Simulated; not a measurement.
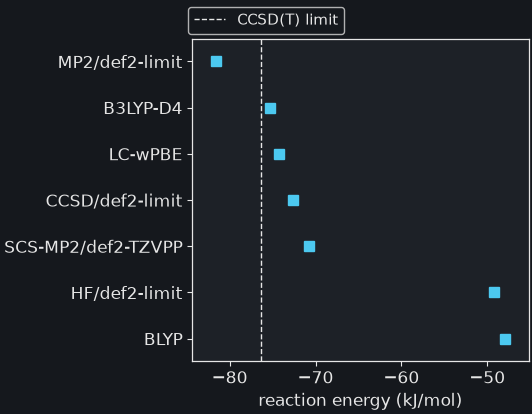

Electronic reaction energy of H₂S (S) + AlCl₃ ([Cl][Al]([Cl])[Cl]) → AlH₂SCl₃ ([SH2+][Al-]([Cl])([Cl])[Cl]) (SMILES in brackets) at several levels (functionals in def2-TZVPP unless a basis is named), isolated molecules at PBE0-D4 triple-zeta geometries, minima by their frequencies, no zero-point or thermal terms. The line is frozen-core CCSD(T) at the basis limit (MP2 extrapolated from triple and quadruple zeta, plus CCSD(T) less MP2 in a smaller set). No dispersion term is added to LC-wPBE and BLYP. The distance of SCS-MP2/def2-TZVPP to the limit includes basis error. The limit lies 4.1 kJ/mol from CCSD(T)/def2-TZVPP, so the line itself is uncertain by a part of that.

Question: Which level comes closest to the line (CCSD(T) limit), and which misses most?

Answer: Closest B3LYP-D4 (−75.3 kJ/mol), against −76.3 kJ/mol; farthest BLYP (−47.9 kJ/mol).

Question: Give the values.

Answer:
```tsv
level	kJ/mol	less CCSD(T) limit
MP2/def2-limit	−81.6	−5.3
B3LYP-D4	−75.3	1.0
LC-wPBE	−74.2	2.1
CCSD/def2-limit	−72.6	3.7
SCS-MP2/def2-TZVPP	−70.8	5.5
HF/def2-limit	−49.3	27.0
BLYP	−47.9	28.4
CCSD(T) limit	−76.3	0.0
```
